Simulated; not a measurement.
# Molecular dynamics of ZrH$_{2}$Cl$_{3}$OF (part 1 of 3)

- system: ZrH$_{2}$Cl$_{3}$OF
- method: RKS BLYP-D4/def2-SVP

It belongs to a series of runs on one base structure; here: dynamics from the highest image of the converged band. Figures and captions count atoms from 1; the log counts them from 0 in places.

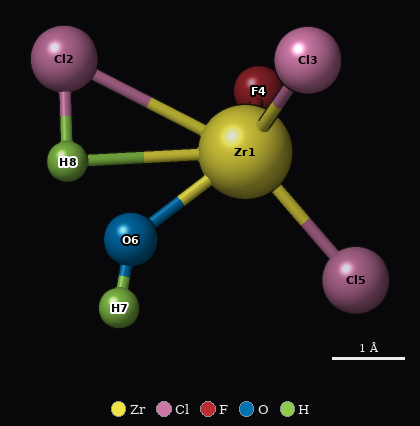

Figure 1. The input geometry (ball-and-stick view, seen on its broad side; atoms are numbered from 1 in the order of the input). Sticks mark near contacts. Bond lengths as drawn: Cl–H 1.45 Å, Cl–Zr 2.36 to 2.84 Å, F–Zr 1.91 Å, H–O 0.98 Å, H–Zr 2.51 Å and O–Zr 2.06 Å.

**Input file**
```yaml
crystal:
  periodic: [false, false, false]
  atoms:
    - { symbol: Zr, position_ang: [0.186531, -0.372524, -0.132544] }
    - { symbol: Cl, position_ang: [0.982974, 0.276821, 2.517048] }
    - { symbol: Cl, position_ang: [2.123097, 0.61321, -1.060753] }
    - { symbol: F, position_ang: [-1.242375, 0.866792, 0.128888] }
    - { symbol: Cl, position_ang: [-0.668143, -1.689698, -1.906087] }
    - { symbol: O, position_ang: [0.477845, -1.974734, 1.123035] }
    - { symbol: H, position_ang: [0.349262, -2.940781, 1.092504] }
    - { symbol: H, position_ang: [0.820209, -1.121885, 2.182308] }
basis:
  gaussian: { orbitals: def2-SVP }
hamiltonian:
  xc: blyp
  dispersion: d4
md:
  timestep: 0.5
  n_steps: 200
  ensemble: nve
  temperature: 300.0
  initial_velocities: maxwell_boltzmann
  seed: 9121
```

Run on 4 threads of Arm Neoverse V1, 24 GiB of memory available, shared host.

Run as:
```bash
dft run input.yaml --threads 4 --pin off --max-ram 5120MiB --backend cpu --events-out ev --progress --plain --runs-dir out
```

**The program's output**
```
Engine: dft, aarch64-unknown-linux-gnu
Functional definition: BLYP
  parameter beta = 0.0042
  parameter a = 0.04918
  parameter b = 0.132
  parameter c = 0.2533
  parameter d = 0.349
  exchange = b88_x(beta = beta)
  correlation = lyp_c(a = a, b = b, c = c, d = d)
1270 factors; their error is unknown
mean field evaluation 1: about -43628.2197 eV, gradient 7.0e1 eV
mean field evaluation 2: about -43460.9984 eV, gradient 2.8e2 eV
mean field evaluation 4: about -43635.0102 eV, gradient 2.7e1 eV
mean field evaluation 8: about -43636.5869 eV, gradient 2.9e-1 eV
mean field evaluation 16: about -43636.5323 eV, gradient 1.9e-3 eV
mean field -43636.53232437 eV, -1603.6129850168 hartree, gradient 3.3e-5 eV, S^2 0.000000; 0 other end points of the search recorded, 0 dependent functions left out
the calculation of the forces begins
reference -43636.53277256 eV, -1603.6130014875 hartree; 41, 41 occupied and 82, 82 virtual orbitals, 1270 factors
md step     0: t =     0.00 fs  T =   300.0 K  F+E_penalty+E_count = -43637.07412227 eV  E_kin = 0.232668 eV  conserved = -43636.84145427 eV  (31 SCF iters)
these checks for a lower state are left out or cut short: starts, cluster_reference, orbital_swaps, neighbouring_geometries, increment
1270 factors; their error is unknown
mean field -43636.53126649 eV, -1603.6129461404 hartree, gradient 2.7e-5 eV, S^2 0.000000; 0 other end points of the search recorded, 0 dependent functions left out
the calculation of the forces begins
reference -43636.53171463 eV, -1603.6129626091 hartree; 41, 41 occupied and 82, 82 virtual orbitals, 1270 factors
md step     1: t =     0.50 fs  T =   298.7 K  F+E_penalty+E_count = -43637.07313215 eV  E_kin = 0.231692 eV  conserved = -43636.84144057 eV  (32 SCF iters, 5 dispersion substeps)
[... from here on the SCF iterations and repeated set-up lines of each step are left out, up to the last step ...]
md step     2: t =     1.00 fs  T =   295.3 K  F+E_penalty+E_count = -43637.07042154 eV  E_kin = 0.229019 eV  conserved = -43636.84140293 eV  (32 SCF iters, 5 dispersion substeps)
md step     3: t =     1.50 fs  T =   290.4 K  F+E_penalty+E_count = -43637.06657433 eV  E_kin = 0.225216 eV  conserved = -43636.84135810 eV  (32 SCF iters, 5 dispersion substeps)
md step     4: t =     2.00 fs  T =   284.9 K  F+E_penalty+E_count = -43637.06228375 eV  E_kin = 0.220957 eV  conserved = -43636.84132705 eV  (32 SCF iters, 5 dispersion substeps)
md step     5: t =     2.50 fs  T =   279.4 K  F+E_penalty+E_count = -43637.05803137 eV  E_kin = 0.216708 eV  conserved = -43636.84132307 eV  (32 SCF iters, 5 dispersion substeps)
md step     6: t =     3.00 fs  T =   274.0 K  F+E_penalty+E_count = -43637.05388508 eV  E_kin = 0.212541 eV  conserved = -43636.84134405 eV  (32 SCF iters, 5 dispersion substeps)
md step     7: t =     3.50 fs  T =   268.4 K  F+E_penalty+E_count = -43637.04953415 eV  E_kin = 0.208161 eV  conserved = -43636.84137309 eV  (32 SCF iters, 5 dispersion substeps)
md step     8: t =     4.00 fs  T =   261.9 K  F+E_penalty+E_count = -43637.04453781 eV  E_kin = 0.203147 eV  conserved = -43636.84139088 eV  (32 SCF iters, 5 dispersion substeps)
md step     9: t =     4.50 fs  T =   254.3 K  F+E_penalty+E_count = -43637.03862609 eV  E_kin = 0.197241 eV  conserved = -43636.84138493 eV  (32 SCF iters, 5 dispersion substeps)
md step    10: t =     5.00 fs  T =   245.7 K  F+E_penalty+E_count = -43637.03189016 eV  E_kin = 0.190534 eV  conserved = -43636.84135642 eV  (31 SCF iters, 5 dispersion substeps)
md step    11: t =     5.50 fs  T =   236.5 K  F+E_penalty+E_count = -43637.02477343 eV  E_kin = 0.183457 eV  conserved = -43636.84131660 eV  (31 SCF iters, 5 dispersion substeps)
md step    12: t =     6.00 fs  T =   227.7 K  F+E_penalty+E_count = -43637.01789760 eV  E_kin = 0.176616 eV  conserved = -43636.84128140 eV  (32 SCF iters, 5 dispersion substeps)
md step    13: t =     6.50 fs  T =   219.9 K  F+E_penalty+E_count = -43637.01181636 eV  E_kin = 0.170552 eV  conserved = -43636.84126391 eV  (32 SCF iters, 5 dispersion substeps)
md step    14: t =     7.00 fs  T =   213.4 K  F+E_penalty+E_count = -43637.00680568 eV  E_kin = 0.165535 eV  conserved = -43636.84127085 eV  (32 SCF iters, 5 dispersion substeps)
md step    15: t =     7.50 fs  T =   208.2 K  F+E_penalty+E_count = -43637.00276166 eV  E_kin = 0.161463 eV  conserved = -43636.84129912 eV  (32 SCF iters, 5 dispersion substeps)
md step    16: t =     8.00 fs  T =   203.6 K  F+E_penalty+E_count = -43636.99924429 eV  E_kin = 0.157906 eV  conserved = -43636.84133789 eV  (32 SCF iters, 5 dispersion substeps)
md step    17: t =     8.50 fs  T =   198.9 K  F+E_penalty+E_count = -43636.99565048 eV  E_kin = 0.154279 eV  conserved = -43636.84137139 eV  (32 SCF iters, 5 dispersion substeps)
md step    18: t =     9.00 fs  T =   193.5 K  F+E_penalty+E_count = -43636.99146285 eV  E_kin = 0.150078 eV  conserved = -43636.84138481 eV  (31 SCF iters, 5 dispersion substeps)
md step    19: t =     9.50 fs  T =   187.1 K  F+E_penalty+E_count = -43636.98647898 eV  E_kin = 0.145108 eV  conserved = -43636.84137139 eV  (33 SCF iters, 5 dispersion substeps)
md step    20: t =    10.00 fs  T =   180.0 K  F+E_penalty+E_count = -43636.98091240 eV  E_kin = 0.139575 eV  conserved = -43636.84133758 eV  (32 SCF iters, 5 dispersion substeps)
md step    21: t =    10.50 fs  T =   172.8 K  F+E_penalty+E_count = -43636.97529286 eV  E_kin = 0.133993 eV  conserved = -43636.84130016 eV  (32 SCF iters, 5 dispersion substeps)
md step    22: t =    11.00 fs  T =   166.2 K  F+E_penalty+E_count = -43636.97019777 eV  E_kin = 0.128918 eV  conserved = -43636.84127957 eV  (32 SCF iters, 5 dispersion substeps)
md step    23: t =    11.50 fs  T =   160.7 K  F+E_penalty+E_count = -43636.96594462 eV  E_kin = 0.124658 eV  conserved = -43636.84128642 eV  (32 SCF iters, 5 dispersion substeps)
md step    24: t =    12.00 fs  T =   156.2 K  F+E_penalty+E_count = -43636.96242962 eV  E_kin = 0.121114 eV  conserved = -43636.84131533 eV  (32 SCF iters, 5 dispersion substeps)
md step    25: t =    12.50 fs  T =   152.0 K  F+E_penalty+E_count = -43636.95920985 eV  E_kin = 0.117862 eV  conserved = -43636.84134835 eV  (32 SCF iters, 5 dispersion substeps)
md step    26: t =    13.00 fs  T =   147.5 K  F+E_penalty+E_count = -43636.95577647 eV  E_kin = 0.114410 eV  conserved = -43636.84136638 eV  (32 SCF iters, 5 dispersion substeps)
md step    27: t =    13.50 fs  T =   142.5 K  F+E_penalty+E_count = -43636.95185061 eV  E_kin = 0.110492 eV  conserved = -43636.84135897 eV  (32 SCF iters, 5 dispersion substeps)
md step    28: t =    14.00 fs  T =   137.0 K  F+E_penalty+E_count = -43636.94754311 eV  E_kin = 0.106214 eV  conserved = -43636.84132942 eV  (31 SCF iters, 5 dispersion substeps)
md step    29: t =    14.50 fs  T =   131.5 K  F+E_penalty+E_count = -43636.94331088 eV  E_kin = 0.102020 eV  conserved = -43636.84129088 eV  (32 SCF iters, 5 dispersion substeps)
md step    30: t =    15.00 fs  T =   127.0 K  F+E_penalty+E_count = -43636.93975772 eV  E_kin = 0.098499 eV  conserved = -43636.84125907 eV  (32 SCF iters, 5 dispersion substeps)
md step    31: t =    15.50 fs  T =   124.0 K  F+E_penalty+E_count = -43636.93738495 eV  E_kin = 0.096139 eV  conserved = -43636.84124637 eV  (32 SCF iters, 5 dispersion substeps)
md step    32: t =    16.00 fs  T =   122.7 K  F+E_penalty+E_count = -43636.93639383 eV  E_kin = 0.095136 eV  conserved = -43636.84125769 eV  (32 SCF iters, 5 dispersion substeps)
md step    33: t =    16.50 fs  T =   122.9 K  F+E_penalty+E_count = -43636.93660897 eV  E_kin = 0.095320 eV  conserved = -43636.84128861 eV  (32 SCF iters, 5 dispersion substeps)
md step    34: t =    17.00 fs  T =   124.1 K  F+E_penalty+E_count = -43636.93754779 eV  E_kin = 0.096221 eV  conserved = -43636.84132690 eV  (32 SCF iters, 5 dispersion substeps)
md step    35: t =    17.50 fs  T =   125.4 K  F+E_penalty+E_count = -43636.93861347 eV  E_kin = 0.097257 eV  conserved = -43636.84135623 eV  (31 SCF iters, 5 dispersion substeps)
md step    36: t =    18.00 fs  T =   126.3 K  F+E_penalty+E_count = -43636.93934754 eV  E_kin = 0.097984 eV  conserved = -43636.84136344 eV  (31 SCF iters, 5 dispersion substeps)
md step    37: t =    18.50 fs  T =   126.7 K  F+E_penalty+E_count = -43636.93963774 eV  E_kin = 0.098294 eV  conserved = -43636.84134407 eV  (32 SCF iters, 5 dispersion substeps)
md step    38: t =    19.00 fs  T =   127.0 K  F+E_penalty+E_count = -43636.93978049 eV  E_kin = 0.098474 eV  conserved = -43636.84130687 eV  (32 SCF iters, 5 dispersion substeps)
md step    39: t =    19.50 fs  T =   127.7 K  F+E_penalty+E_count = -43636.94033971 eV  E_kin = 0.099069 eV  conserved = -43636.84127088 eV  (32 SCF iters, 5 dispersion substeps)
md step    40: t =    20.00 fs  T =   129.7 K  F+E_penalty+E_count = -43636.94185263 eV  E_kin = 0.100597 eV  conserved = -43636.84125603 eV  (33 SCF iters, 5 dispersion substeps)
md step    41: t =    20.50 fs  T =   133.1 K  F+E_penalty+E_count = -43636.94453280 eV  E_kin = 0.103263 eV  conserved = -43636.84127015 eV  (32 SCF iters, 5 dispersion substeps)
md step    42: t =    21.00 fs  T =   137.8 K  F+E_penalty+E_count = -43636.94814790 eV  E_kin = 0.106843 eV  conserved = -43636.84130512 eV  (32 SCF iters, 5 dispersion substeps)
md step    43: t =    21.50 fs  T =   142.9 K  F+E_penalty+E_count = -43636.95214327 eV  E_kin = 0.110802 eV  conserved = -43636.84134166 eV  (31 SCF iters, 5 dispersion substeps)
md step    44: t =    22.00 fs  T =   147.7 K  F+E_penalty+E_count = -43636.95593494 eV  E_kin = 0.114574 eV  conserved = -43636.84136133 eV  (31 SCF iters, 5 dispersion substeps)
md step    45: t =    22.50 fs  T =   151.9 K  F+E_penalty+E_count = -43636.95919700 eV  E_kin = 0.117842 eV  conserved = -43636.84135498 eV  (30 SCF iters, 5 dispersion substeps)
md step    46: t =    23.00 fs  T =   155.6 K  F+E_penalty+E_count = -43636.96200061 eV  E_kin = 0.120673 eV  conserved = -43636.84132796 eV  (31 SCF iters, 5 dispersion substeps)
md step    47: t =    23.50 fs  T =   159.2 K  F+E_penalty+E_count = -43636.96475031 eV  E_kin = 0.123458 eV  conserved = -43636.84129279 eV  (31 SCF iters, 5 dispersion substeps)
md step    48: t =    24.00 fs  T =   163.4 K  F+E_penalty+E_count = -43636.96798552 eV  E_kin = 0.126721 eV  conserved = -43636.84126459 eV  (31 SCF iters, 5 dispersion substeps)
md step    49: t =    24.50 fs  T =   168.8 K  F+E_penalty+E_count = -43636.97214271 eV  E_kin = 0.130888 eV  conserved = -43636.84125475 eV  (31 SCF iters, 5 dispersion substeps)
md step    50: t =    25.00 fs  T =   175.5 K  F+E_penalty+E_count = -43636.97737568 eV  E_kin = 0.136108 eV  conserved = -43636.84126719 eV  (31 SCF iters, 5 dispersion substeps)
md step    51: t =    25.50 fs  T =   183.3 K  F+E_penalty+E_count = -43636.98349350 eV  E_kin = 0.142196 eV  conserved = -43636.84129739 eV  (32 SCF iters, 5 dispersion substeps)
md step    52: t =    26.00 fs  T =   191.7 K  F+E_penalty+E_count = -43636.99003296 eV  E_kin = 0.148699 eV  conserved = -43636.84133391 eV  (32 SCF iters, 5 dispersion substeps)
md step    53: t =    26.50 fs  T =   200.0 K  F+E_penalty+E_count = -43636.99644038 eV  E_kin = 0.155078 eV  conserved = -43636.84136224 eV  (32 SCF iters, 5 dispersion substeps)
md step    54: t =    27.00 fs  T =   207.5 K  F+E_penalty+E_count = -43637.00229807 eV  E_kin = 0.160927 eV  conserved = -43636.84137092 eV  (32 SCF iters, 5 dispersion substeps)
md step    55: t =    27.50 fs  T =   214.2 K  F+E_penalty+E_count = -43637.00750015 eV  E_kin = 0.166142 eV  conserved = -43636.84135836 eV  (32 SCF iters, 5 dispersion substeps)
md step    56: t =    28.00 fs  T =   220.4 K  F+E_penalty+E_count = -43637.01227998 eV  E_kin = 0.170945 eV  conserved = -43636.84133459 eV  (32 SCF iters, 5 dispersion substeps)
md step    57: t =    28.50 fs  T =   226.6 K  F+E_penalty+E_count = -43637.01705157 eV  E_kin = 0.175733 eV  conserved = -43636.84131843 eV  (32 SCF iters, 5 dispersion substeps)
md step    58: t =    29.00 fs  T =   233.1 K  F+E_penalty+E_count = -43637.02212136 eV  E_kin = 0.180794 eV  conserved = -43636.84132724 eV  (32 SCF iters, 5 dispersion substeps)
md step    59: t =    29.50 fs  T =   239.9 K  F+E_penalty+E_count = -43637.02742626 eV  E_kin = 0.186061 eV  conserved = -43636.84136547 eV  (32 SCF iters, 5 dispersion substeps)
md step    60: t =    30.00 fs  T =   246.3 K  F+E_penalty+E_count = -43637.03246549 eV  E_kin = 0.191045 eV  conserved = -43636.84142069 eV  (31 SCF iters, 5 dispersion substeps)
md step    61: t =    30.50 fs  T =   251.5 K  F+E_penalty+E_count = -43637.03648965 eV  E_kin = 0.195021 eV  conserved = -43636.84146893 eV  (31 SCF iters, 5 dispersion substeps)
md step    62: t =    31.00 fs  T =   254.5 K  F+E_penalty+E_count = -43637.03886168 eV  E_kin = 0.197375 eV  conserved = -43636.84148692 eV  (32 SCF iters, 5 dispersion substeps)
md step    63: t =    31.50 fs  T =   255.2 K  F+E_penalty+E_count = -43637.03940791 eV  E_kin = 0.197945 eV  conserved = -43636.84146296 eV  (32 SCF iters, 5 dispersion substeps)
md step    64: t =    32.00 fs  T =   254.3 K  F+E_penalty+E_count = -43637.03859217 eV  E_kin = 0.197190 eV  conserved = -43636.84140169 eV  (32 SCF iters, 5 dispersion substeps)
md step    65: t =    32.50 fs  T =   252.9 K  F+E_penalty+E_count = -43637.03743828 eV  E_kin = 0.196116 eV  conserved = -43636.84132207 eV  (32 SCF iters, 5 dispersion substeps)
md step    66: t =    33.00 fs  T =   252.7 K  F+E_penalty+E_count = -43637.03723113 eV  E_kin = 0.195981 eV  conserved = -43636.84125058 eV  (32 SCF iters, 5 dispersion substeps)
md step    67: t =    33.50 fs  T =   255.2 K  F+E_penalty+E_count = -43637.03910456 eV  E_kin = 0.197892 eV  conserved = -43636.84121221 eV  (32 SCF iters, 5 dispersion substeps)
md step    68: t =    34.00 fs  T =   261.0 K  F+E_penalty+E_count = -43637.04366398 eV  E_kin = 0.202444 eV  conserved = -43636.84121993 eV  (33 SCF iters, 5 dispersion substeps)
md step    69: t =    34.50 fs  T =   270.2 K  F+E_penalty+E_count = -43637.05079274 eV  E_kin = 0.209523 eV  conserved = -43636.84126929 eV  (33 SCF iters, 5 dispersion substeps)
md step    70: t =    35.00 fs  T =   281.6 K  F+E_penalty+E_count = -43637.05972729 eV  E_kin = 0.218388 eV  conserved = -43636.84133919 eV  (32 SCF iters, 5 dispersion substeps)
md step    71: t =    35.50 fs  T =   294.0 K  F+E_penalty+E_count = -43637.06938243 eV  E_kin = 0.227981 eV  conserved = -43636.84140107 eV  (33 SCF iters, 5 dispersion substeps)
md step    72: t =    36.00 fs  T =   306.1 K  F+E_penalty+E_count = -43637.07879223 eV  E_kin = 0.237361 eV  conserved = -43636.84143106 eV  (33 SCF iters, 5 dispersion substeps)
md step    73: t =    36.50 fs  T =   317.3 K  F+E_penalty+E_count = -43637.08747679 eV  E_kin = 0.246056 eV  conserved = -43636.84142118 eV  (33 SCF iters, 5 dispersion substeps)
md step    74: t =    37.00 fs  T =   327.7 K  F+E_penalty+E_count = -43637.09556979 eV  E_kin = 0.254188 eV  conserved = -43636.84138171 eV  (32 SCF iters, 5 dispersion substeps)
md step    75: t =    37.50 fs  T =   338.2 K  F+E_penalty+E_count = -43637.10365928 eV  E_kin = 0.262323 eV  conserved = -43636.84133609 eV  (33 SCF iters, 5 dispersion substeps)
md step    76: t =    38.00 fs  T =   349.6 K  F+E_penalty+E_count = -43637.11243049 eV  E_kin = 0.271123 eV  conserved = -43636.84130796 eV  (33 SCF iters, 5 dispersion substeps)
md step    77: t =    38.50 fs  T =   362.3 K  F+E_penalty+E_count = -43637.12230518 eV  E_kin = 0.280996 eV  conserved = -43636.84130893 eV  (31 SCF iters, 5 dispersion substeps)
md step    78: t =    39.00 fs  T =   376.4 K  F+E_penalty+E_count = -43637.13326138 eV  E_kin = 0.291927 eV  conserved = -43636.84133451 eV  (33 SCF iters, 5 dispersion substeps)
md step    79: t =    39.50 fs  T =   391.4 K  F+E_penalty+E_count = -43637.14489853 eV  E_kin = 0.303529 eV  conserved = -43636.84136981 eV  (33 SCF iters, 5 dispersion substeps)
md step    80: t =    40.00 fs  T =   406.5 K  F+E_penalty+E_count = -43637.15666448 eV  E_kin = 0.315266 eV  conserved = -43636.84139877 eV  (33 SCF iters, 5 dispersion substeps)
md step    81: t =    40.50 fs  T =   421.2 K  F+E_penalty+E_count = -43637.16809163 eV  E_kin = 0.326677 eV  conserved = -43636.84141509 eV  (31 SCF iters, 5 dispersion substeps)
md step    82: t =    41.00 fs  T =   435.2 K  F+E_penalty+E_count = -43637.17890769 eV  E_kin = 0.337486 eV  conserved = -43636.84142130 eV  (32 SCF iters, 5 dispersion substeps)
md step    83: t =    41.50 fs  T =   448.2 K  F+E_penalty+E_count = -43637.18899977 eV  E_kin = 0.347574 eV  conserved = -43636.84142601 eV  (32 SCF iters, 5 dispersion substeps)
md step    84: t =    42.00 fs  T =   460.1 K  F+E_penalty+E_count = -43637.19828121 eV  E_kin = 0.356843 eV  conserved = -43636.84143815 eV  (32 SCF iters, 5 dispersion substeps)
md step    85: t =    42.50 fs  T =   470.7 K  F+E_penalty+E_count = -43637.20655143 eV  E_kin = 0.365089 eV  conserved = -43636.84146270 eV  (32 SCF iters, 5 dispersion substeps)
md step    86: t =    43.00 fs  T =   479.6 K  F+E_penalty+E_count = -43637.21342283 eV  E_kin = 0.371926 eV  conserved = -43636.84149645 eV  (32 SCF iters, 5 dispersion substeps)
md step    87: t =    43.50 fs  T =   485.9 K  F+E_penalty+E_count = -43637.21836292 eV  E_kin = 0.376833 eV  conserved = -43636.84153008 eV  (32 SCF iters, 5 dispersion substeps)
md step    88: t =    44.00 fs  T =   489.1 K  F+E_penalty+E_count = -43637.22084497 eV  E_kin = 0.379296 eV  conserved = -43636.84154925 eV  (32 SCF iters, 5 dispersion substeps)
md step    89: t =    44.50 fs  T =   488.7 K  F+E_penalty+E_count = -43637.22057293 eV  E_kin = 0.379033 eV  conserved = -43636.84153987 eV  (31 SCF iters, 5 dispersion substeps)
md step    90: t =    45.00 fs  T =   485.1 K  F+E_penalty+E_count = -43637.21770190 eV  E_kin = 0.376208 eV  conserved = -43636.84149425 eV  (31 SCF iters, 5 dispersion substeps)
md step    91: t =    45.50 fs  T =   479.1 K  F+E_penalty+E_count = -43637.21295515 eV  E_kin = 0.371539 eV  conserved = -43636.84141662 eV  (32 SCF iters, 5 dispersion substeps)
md step    92: t =    46.00 fs  T =   472.2 K  F+E_penalty+E_count = -43637.20754998 eV  E_kin = 0.366224 eV  conserved = -43636.84132576 eV  (32 SCF iters, 5 dispersion substeps)
md step    93: t =    46.50 fs  T =   466.3 K  F+E_penalty+E_count = -43637.20290384 eV  E_kin = 0.361654 eV  conserved = -43636.84124942 eV  (32 SCF iters, 5 dispersion substeps)
md step    94: t =    47.00 fs  T =   462.9 K  F+E_penalty+E_count = -43637.20020460 eV  E_kin = 0.358992 eV  conserved = -43636.84121275 eV  (33 SCF iters, 5 dispersion substeps)
md step    95: t =    47.50 fs  T =   462.6 K  F+E_penalty+E_count = -43637.20002389 eV  E_kin = 0.358798 eV  conserved = -43636.84122552 eV  (33 SCF iters, 5 dispersion substeps)
md step    96: t =    48.00 fs  T =   465.3 K  F+E_penalty+E_count = -43637.20216470 eV  E_kin = 0.360887 eV  conserved = -43636.84127738 eV  (33 SCF iters, 5 dispersion substeps)
md step    97: t =    48.50 fs  T =   470.0 K  F+E_penalty+E_count = -43637.20582171 eV  E_kin = 0.364479 eV  conserved = -43636.84134275 eV  (33 SCF iters, 5 dispersion substeps)
md step    98: t =    49.00 fs  T =   475.2 K  F+E_penalty+E_count = -43637.20997147 eV  E_kin = 0.368577 eV  conserved = -43636.84139445 eV  (33 SCF iters, 5 dispersion substeps)
md step    99: t =    49.50 fs  T =   480.1 K  F+E_penalty+E_count = -43637.21379465 eV  E_kin = 0.372379 eV  conserved = -43636.84141521 eV  (33 SCF iters, 5 dispersion substeps)
md step   100: t =    50.00 fs  T =   484.2 K  F+E_penalty+E_count = -43637.21694983 eV  E_kin = 0.375547 eV  conserved = -43636.84140285 eV  (33 SCF iters, 5 dispersion substeps)
md step   101: t =    50.50 fs  T =   487.7 K  F+E_penalty+E_count = -43637.21961842 eV  E_kin = 0.378251 eV  conserved = -43636.84136700 eV  (31 SCF iters, 5 dispersion substeps)
```

Timing: the BLYP-D4/def2-SVP dynamics run behind this (8 atoms in its input) took 6.3 min of wall time on 4 threads of Arm Neoverse V1. The machine was shared, and the program was a development build.
